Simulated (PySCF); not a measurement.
# C8H8BN (SMILES Bn1ccc2ccccc21): what the fields show

```xyz
18

B     2.5079   -1.2252   -0.0378
N     1.5562   -0.1947    0.0225
C     1.8431    1.1611    0.1378
C     0.7186    1.9072    0.1693
C    -0.3880    1.0007    0.0697
C    -1.7665    1.1766    0.0501
C    -2.5687    0.0591   -0.0595
C    -2.0153   -1.2162   -0.1471
C    -0.6462   -1.4108   -0.1283
C     0.1659   -0.2942   -0.0195
H     2.1581   -2.3349   -0.1336
H     3.6405   -0.9384    0.0109
H     2.8672    1.4784    0.1890
H     0.6534    2.9743    0.2531
H    -2.1941    2.1656    0.1186
H    -3.6430    0.1699   -0.0779
H    -2.6707   -2.0703   -0.2323
H    -0.2272   -2.4021   -0.1964
```

Geometry: GFN2-xTB.

Theory: PySCF, PBE0/pcSseg-1, SCF density, gas phase, non-relativistic.

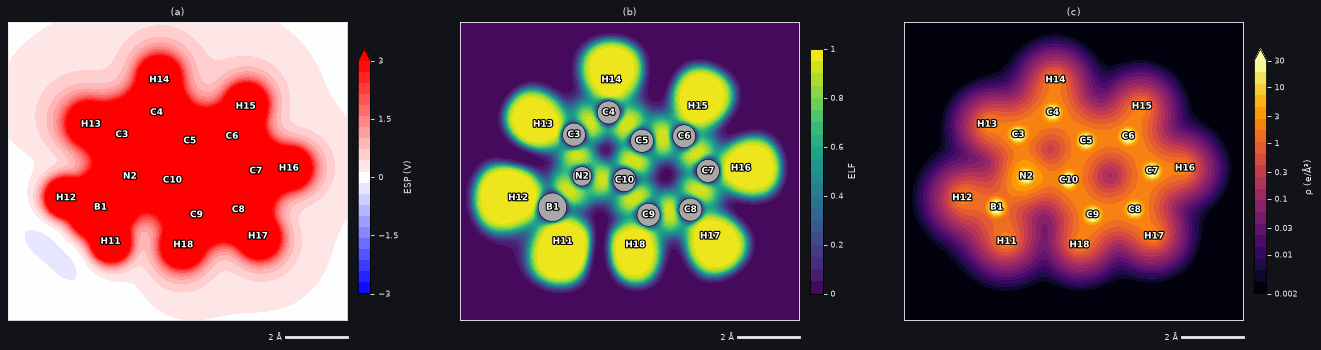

Figure 1. (a) molecular electrostatic potential; (b) electron localisation function; (c) electron density on the molecular plane. Grey discs cover the atomic cores in the ELF map.

**Interpret the plot.**

The section cuts through B, N, C and H sites. C–C (1.35 Å): ρ at the midpoint is about 2.2 e/Å³; the ELF peaks at about 0.95 between the atoms; localised, covalent bonding. C–N (1.39 Å): ρ is about 2.2 e/Å³ halfway; the ELF peaks at about 0.95 between the atoms, as expected for a covalent bond. B–N (1.40 Å): the density is about 1.9 e/Å³ at the midpoint; the ELF peaks at about 0.95 between the atoms, as expected for a short, strongly polar bond. C–H (1.07 Å): the density is about 2 e/Å³ at the midpoint; the ELF climbs to about 1 towards the hydrogen, as it does in any bond to H; an ordinary covalent bond to hydrogen. C–C (1.39 Å): ρ at the midpoint is about 2.1 e/Å³; the ELF peaks at about 0.95 between the atoms, as expected for a covalent bond. The potential has no marked negative region in this plane.

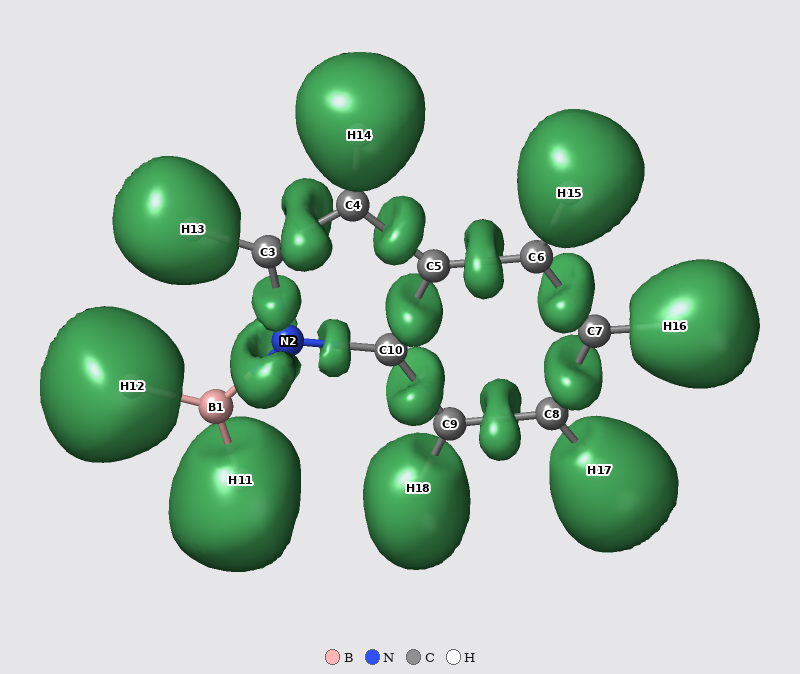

Figure 2. Isosurface of the electron localisation function at 0.8 (green), seen at a tilt. Core shells and regions of very low density are left out.

**Where are the electrons localised?**

At this value the surface marks out one region between bonded B–N atoms (shared pairs), eight regions between bonded C–C atoms (shared pairs), two regions between bonded C–N atoms (shared pairs) and eight regions around hydrogen nuclei.

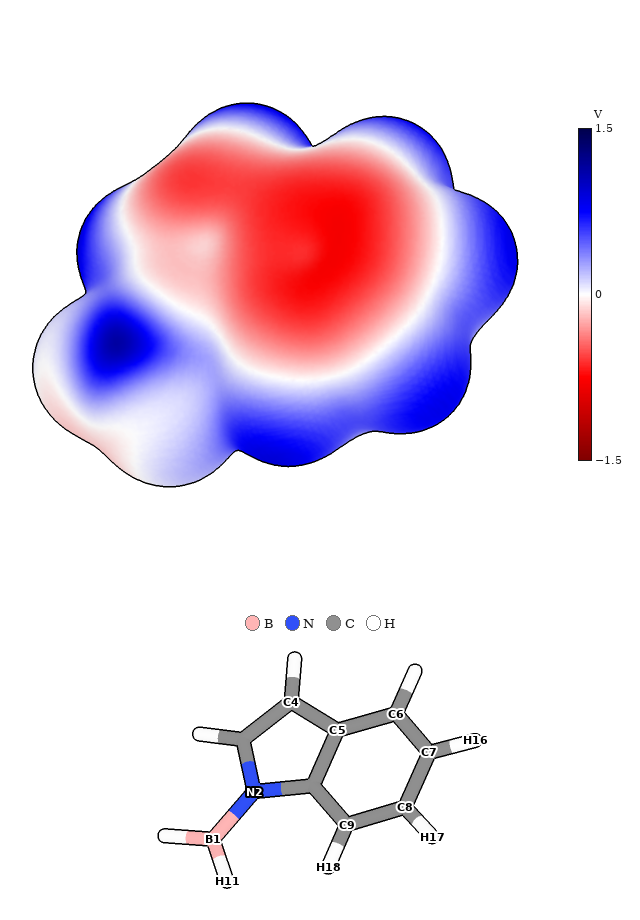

Figure 3. The electrostatic potential painted on the density surface at 0.002 e/bohr³, seen at a tilt; the colour scale runs from red (negative) to blue (positive). The bare structure is drawn below in the same view.

**Describe the electrostatic potential map.**

The most negative region (about −0.8 V) lies over the π face of C6, C7, C8 and C9, the most positive (about +1.1 V) over B1 and H13.

Run time: the PBE0/pcSseg-1 NMR shielding run behind this (18 atoms in its input) took 35 s on one thread of Arm Neoverse V2, with a peak memory of 1 GiB. The host was shared, so the time is rough.
